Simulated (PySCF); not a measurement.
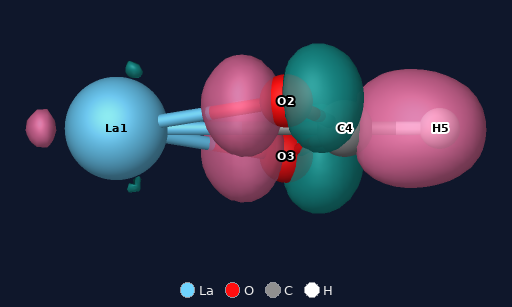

Figure. CHLaO$_{2}$ (charge +2). The HOMO−1 at ±0.2 Å⁻³ᐟ² (teal and pink are the two phases), seen from one side.

Core potentials replace the inner electrons of La.

Method: RKS BP86, La lcecp-1-SVP with ECP46, O def2-SVP, C def2-SVP, H def2-SVP; non-relativistic Hamiltonian with scalar-relativistic core potentials where named; density fitting in PySCF.

Input file:

```
mol = gto.M(atom='''
La    -0.00000    -0.00000    -0.39071
O      1.10140    -0.00000     1.60331
O     -1.10140     0.00000     1.60331
C     -0.00000    -0.00000     2.28837
H      0.00000    -0.00000     3.40470''',
    basis={'La': 'lcecp-1-SVP', 'O': 'def2-SVP', 'C': 'def2-SVP', 'H': 'def2-SVP'},
    ecp={'La': 'lcecp-1-SVP'},
    charge=2, spin=0)
mf = dft.RKS(mol, xc='B88,P86')
mf.grids.atom_grid = (75, 302)  # f atoms: at least (60, 302), unpruned
mf = mf.density_fit()  # La AutoAux, O def2-universal-JKFIT, C def2-universal-JKFIT, H def2-universal-JKFIT
mf.conv_tol = 1e-09; mf.max_cycle = 55
mf.kernel(dm0)
```

Launched as:

```sh
OMP_NUM_THREADS=2 python run.py
```

Q: What is the character of this orbital?

A: Its weight (Hirshfeld) is mainly on O2 (about 30 %), O3 (about 30 %), C4 (about 15 %), La1 (about 15 %) and H5 (about 15 %); it is symmetric in the molecular plane (an in-plane orbital: σ, lone-pair or in-plane π type). Its energy is −18.45 eV.

The PySCF run behind this (5 atoms in its input) needed 6.5 s of wall time on 2 threads of Arm Neoverse V1. The host was shared with other jobs, which can slow a run.
